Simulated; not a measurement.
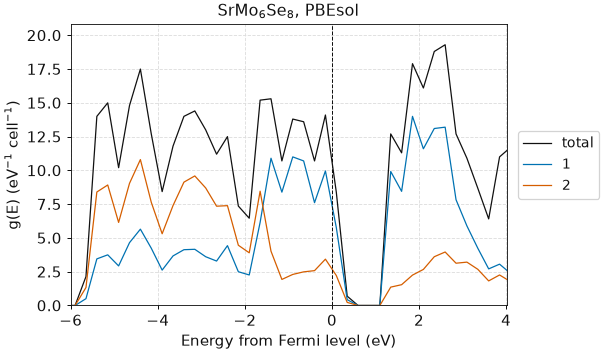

Density of states. Energies are counted from the Fermi level. The partial curves are projected on Löwdin-orthogonalised atomic shells.

Structure: SrMo₆Se₈, space group R-3 (No. 148), 15 atoms in the cell, a structure borrowed from another compound; a = 6.91 Å, b = 6.91 Å, c = 6.91 Å, α = 89.00°, β = 89.00°, γ = 89.00°.

Level of theory: DFT with PBEsol, PAW plane waves, no spin polarisation, 5×5×5 k mesh, 420 eV cutoff, Fermi-Dirac smearing of 0.043 eV.

Question: Assign each number in the legend. The candidates: Mo 4d, Se 4p.

Answer: 1 is Mo 4d; 2 is Se 4p.

Question: What is the density of states at the Fermi level?

Answer: It is a metal. The density of states at the Fermi level isn't well fixed here: it changes fast, and within 0.3 eV it runs from 2.2 to 14 per eV and cell.

The structure was built from a prototype or by substitution, so it need not be a known phase. The atoms aren't at rest in this cell (largest force 1.6 eV/Å), so the relaxed material can differ. The cell is at −6 GPa in this functional.

Cost: the run behind this (15 atoms in its input) needed 4.2 min on one thread (processor not recorded). The program was a development build.
